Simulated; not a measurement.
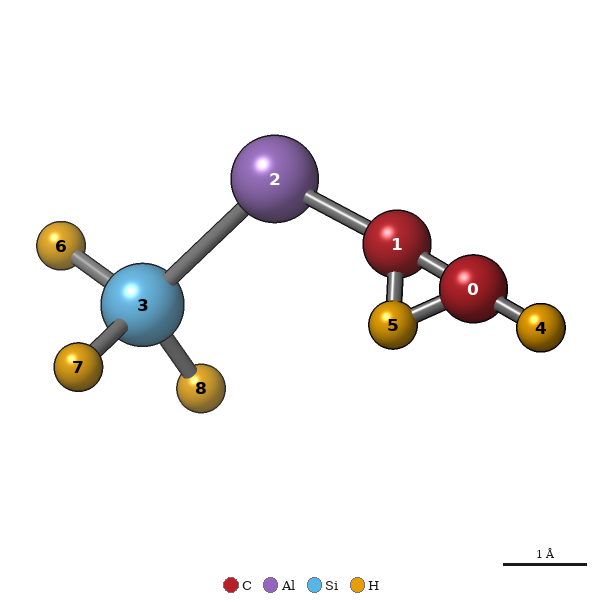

The picture shows the input geometry. Atoms are numbered from 0, in the order of the input.

Input:

```yaml
crystal:
  periodic: [false, false, false]
  atoms:
    - {symbol: C, position_ang: [0.197089, 1.307145, -2.596567]}
    - {symbol: C, position_ang: [0.164716, 1.184384, -1.391773]}
    - {symbol: Al, position_ang: [0.106345, 0.921621, 0.496169]}
    - {symbol: Si, position_ang: [-0.198341, -1.370832, 1.305655]}
    - {symbol: H, position_ang: [0.226504, 1.422011, -3.656777]}
    - {symbol: H, position_ang: [0.486007, 0.425250, -2.058172]}
    - {symbol: H, position_ang: [-0.445367, -1.436274, 2.773339]}
    - {symbol: H, position_ang: [1.020736, -2.181629, 1.018734]}
    - {symbol: H, position_ang: [-1.342852, -2.034242, 0.618777]}
basis:
  gaussian: {orbitals: def2-SVP}
hamiltonian: {xc: pbe, dispersion: d4}
relax: {f_tol: 0.03, max_steps: 250}
```

It was started with:

```sh
dft run in.yaml --threads 2 --pin off --events-out ev --progress --plain --max-ram 4352MiB
```

What the program printed (its end):

```
mean field -16611.19599723 eV, -610.4501934251 hartree, gradient 1.5e-5 eV, S^2 0.000000; 1 other end points of the search recorded, 0 dependent functions left out
the calculation of the forces begins
reference -16611.19603692 eV, -610.4501948837 hartree; 22, 22 occupied and 67, 67 virtual orbitals, 995 factors
Total energy: -16611.43474186 eV, -610.4589671283 hartree
Atom 0 at    -0.065613     0.600409    -1.641362 Å, force     0.001257     0.015082    -0.006326 eV/Å
Atom 1 at     0.212913     0.375635    -0.331543 Å, force     0.010998     0.010397     0.005339 eV/Å
Atom 2 at     0.875153     2.228633     0.091144 Å, force     0.004810     0.003709    -0.003118 eV/Å
Atom 3 at    -0.057953    -1.262922     0.518479 Å, force    -0.011365    -0.002901     0.004050 eV/Å
Atom 4 at     0.114080     1.603630    -2.122541 Å, force    -0.003841    -0.005392     0.015962 eV/Å
Atom 5 at    -0.482473    -0.138220    -2.356977 Å, force    -0.004141    -0.016112    -0.014491 eV/Å
Atom 6 at    -0.978672    -1.079086     1.697842 Å, force    -0.002284    -0.003149     0.000462 eV/Å
Atom 7 at     1.251344    -1.785491     1.052477 Å, force     0.001613     0.000630    -0.002510 eV/Å
Atom 8 at    -0.653941    -2.305153    -0.398134 Å, force     0.002953    -0.002264     0.000633 eV/Å
Dipole moment:    -0.030993    -0.010147    -0.109792 e Å
```

The run behind this (9 atoms in its input) took 46 s on 2 threads of Arm Neoverse V2. The host was shared with other jobs. The program was a development build.
